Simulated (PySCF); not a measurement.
**C$_{5}$H$_{11}$NO$_{2}$ (SMILES COCC(=O)N(C)C): density, localisation and related maps**

The calculation's input:

```
{"job": {"kind": "nmr", "xc": "PBE0", "basis": "pcSseg-1"}, "charge": 0, "multiplicity": 1}
C      2.391547    -0.763396    -0.507694
O      1.445726    -1.245266     0.417893
C      0.941151    -0.237959     1.267092
C      0.094293     0.829635     0.559692
O      0.408975     2.005048     0.625875
N     -0.992542     0.407383    -0.116886
C     -1.856866     1.384800    -0.739986
C     -1.464338    -0.954326    -0.182131
H      1.955813    -0.008777    -1.171256
H      2.713648    -1.622166    -1.093050
H      3.254102    -0.323521     0.005656
H      0.337772    -0.747133     2.023927
H      1.763606     0.293943     1.765453
H     -1.426365     2.371195    -0.580479
H     -1.938013     1.189711    -1.811408
H     -2.853551     1.345711    -0.294736
H     -1.795479    -1.165267    -1.201126
H     -2.315039    -1.097837     0.492578
H     -0.674245    -1.652529     0.075030
```

Command:

```sh
OMP_NUM_THREADS=1 python probes_run.py task.json out
```

Geometry: GFN2-xTB.

The calculation used PySCF 2.14.0, PBE0/pcSseg-1, SCF density, gas phase, non-relativistic.

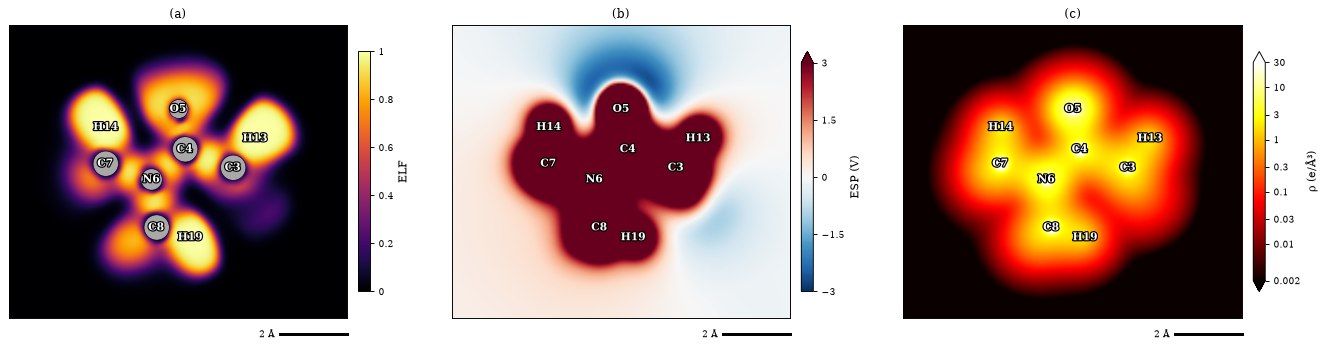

Figure 1. (a) ELF; (b) molecular electrostatic potential; (c) total electron density on the plane of atoms N6, C7 and H14. Grey discs cover the atomic cores in the ELF map.

Question: Read the bonding off the picture.

Answer: Atoms in the plane: C, O, N and H. C–O (1.22 Å): ρ at the midpoint is about 3.2 e/Å³; the ELF peaks at about 0.85 between the atoms (a short, multiple covalent bond). C–N (1.35 Å): ρ is about 2.4 e/Å³ halfway; the ELF peaks at about 0.90 between the atoms; localised, covalent bonding. C–C (1.54 Å): ρ is about 1.7 e/Å³ halfway; the ELF peaks at about 0.95 between the atoms; a covalent bond. C–H (1.09 Å): the density is about 2.1 e/Å³ at the midpoint; the ELF climbs to about 1 towards the hydrogen, as it does in any bond to H: a covalent bond by its length. C–N (1.44 Å): the density is about 1.9 e/Å³ at the midpoint; the ELF peaks at about 0.95 between the atoms, as expected for a covalent bond. The ELF also peaks beside O5, away from the bonds: lone-pair regions. In this plane, outside the dense part of the molecule, the potential is most negative (−2.6 V) near O5.

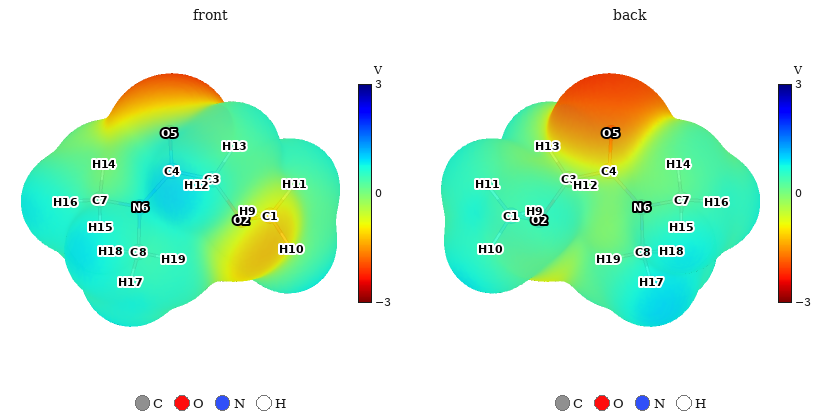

Figure 2. The electrostatic potential painted on the density surface at 0.002 e/bohr³, seen from the front and from behind; the colour scale runs from red (negative) to blue (positive).

Question: Which sites attract a positive test charge, and which a negative one?

Answer: A positive charge is drawn to the negative regions and a negative charge to the positive ones. The most negative region (about −2.1 V) lies over O5, the most positive (about +0.9 V) over H12 and H17. O5 is a likely acceptor of a hydrogen bond.

Question: What dipole moment does the calculation give?

Answer: Its dipole moment is 2.75 D.

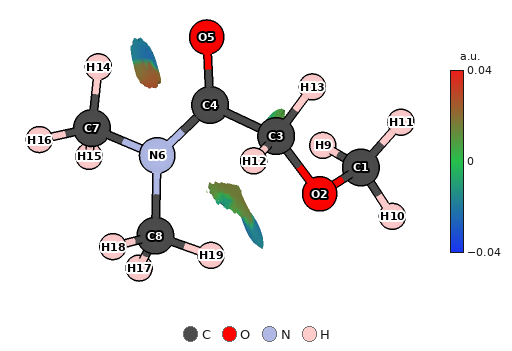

Figure 3. Non-covalent interaction (NCI) plot: the surface where the reduced density gradient is 0.5, for densities under 0.05 a.u., coloured by sign(λ₂)ρ; seen at a tilt.

Question: Which non-covalent interactions does the plot reveal?

Answer:
- H14···O5 (2.2 Å): a weak contact, attractive (blue-green) on one side and crowded (olive to red) on the other
- H19···O2 (2.2 Å): a weak contact, attractive (blue-green) on one side and crowded (olive to red) on the other
- Near H9, C4 and C1: mostly steric crowding (olive to red)

Cost: the PBE0/pcSseg-1 NMR shielding run behind this (19 atoms in its input) took 31 s of wall time on one thread of Arm Neoverse V2, with a peak memory of 0.85 GiB. The host was shared with other jobs, which can slow a run.
